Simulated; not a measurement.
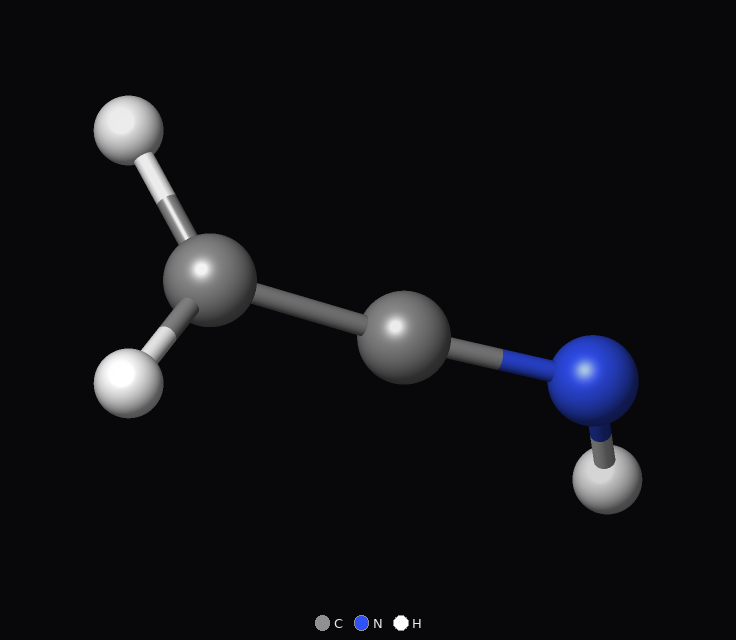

The computed structure is the end point of a PBE0-D4/def2-TZVP optimisation. No frequency run is at hand to confirm it as a minimum. Method: RKS PBE0-D4/def2-TZVPP.

Predict the main results.

The species is C₂H₃N.
- HOMO energy (Kohn–Sham orbital): −6.94 eV
- LUMO energy (Kohn–Sham orbital): −0.09 eV
- HOMO–LUMO gap: 6.85 eV

Timing: the PBE0-D4/def2-TZVPP run behind this (6 atoms in its input) needed 1 s on 2 threads of Arm Neoverse V2. The host was shared, and the program was a development build.
